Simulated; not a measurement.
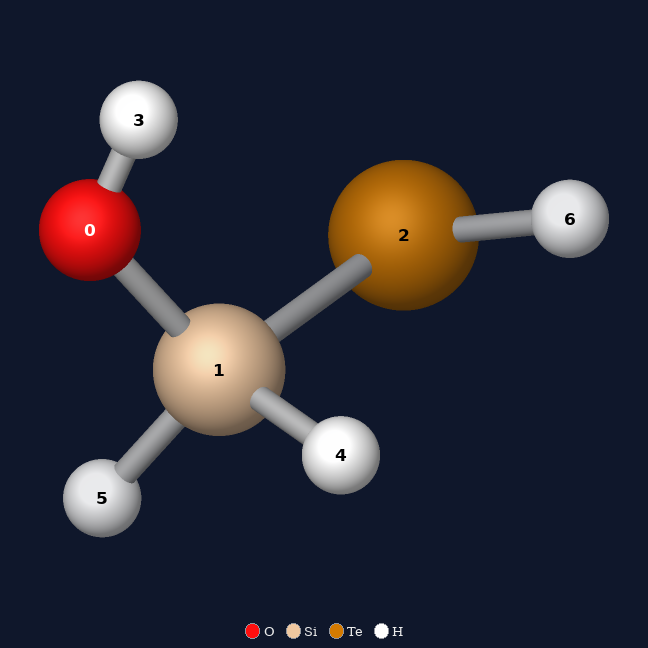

Starting geometry of the run. Atoms are numbered from 0, in the order of the input.

Input file:

```yaml
crystal:
  periodic: [false, false, false]
  atoms:
    - {symbol: O, position_ang: [-1.598342, -0.072525, -0.491534]}
    - {symbol: Si, position_ang: [-0.203671, 0.570134, 0.093301]}
    - {symbol: Te, position_ang: [1.236499, -1.090078, 1.282244]}
    - {symbol: H, position_ang: [-1.540906, -0.919045, -0.937821]}
    - {symbol: H, position_ang: [0.635298, 1.155771, -0.982327]}
    - {symbol: H, position_ang: [-0.621964, 1.598412, 1.069844]}
    - {symbol: H, position_ang: [2.154484, -1.310669, -0.079406]}
basis:
  gaussian: {orbitals: def2-SVP}
magnetization: {spin_polarized: true, initial_magnetization: 0}
hamiltonian: {xc: {name: r2SCAN}, dispersion: d3bjatm}
md: {timestep: 0.5 fs, n_steps: 50, ensemble: nvt_nose_hoover, temperature: 700, initial_velocities: maxwell_boltzmann, seed: 586}
```

Command:

```sh
dft run in.yaml --threads 2 --pin off --events-out ev --progress --plain --max-ram 4352MiB
```

What the program printed (its end):

```
mean field -17280.93291120 eV, -635.0625710495 hartree, gradient 7.1e-6 eV, S^2 0.000000; 1 other end points of the search recorded, 0 dependent functions left out
the calculation of the forces begins
reference -17280.93292138 eV, -635.0625714235 hartree; 25, 25 occupied and 53, 53 virtual orbitals, 891 factors
md step    50: t =    25.00 fs  T =   239.6 K  F+E_penalty+E_count = -17280.97425743 eV  E_kin = 0.154830 eV  conserved = -17280.82613189 eV  (31 SCF iters)
Total energy: -17280.97426761 eV, -635.0640908697 hartree
Atom 0 at    -1.624579    -0.121694    -0.479770 Å, force     0.227897     2.469531     2.157908 eV/Å
Atom 1 at    -0.225305     0.641455     0.060043 Å, force     0.894105    -0.999658    -0.327948 eV/Å
Atom 2 at     1.244629    -1.100337     1.291014 Å, force    -0.040472     0.340830    -0.621266 eV/Å
Atom 3 at    -1.551982    -0.686773    -1.200882 Å, force     0.261899    -1.792192    -2.179690 eV/Å
Atom 4 at     0.791674     1.130026    -1.086827 Å, force    -1.310411    -0.160688     1.100917 eV/Å
Atom 5 at    -0.657231     1.552847     1.164939 Å, force     0.079333     0.138612    -0.493765 eV/Å
Atom 6 at     2.034476    -1.379791    -0.177240 Å, force    -0.112350     0.003565     0.363844 eV/Å
Dipole moment:    -0.039787     0.096336    -0.369598 e Å
```

Self-consistency was reached.

Cost: the run behind this (7 atoms in its input) took 3.5 min of wall time on 2 threads of Arm Neoverse V1. The host was shared, and the program was a development build.
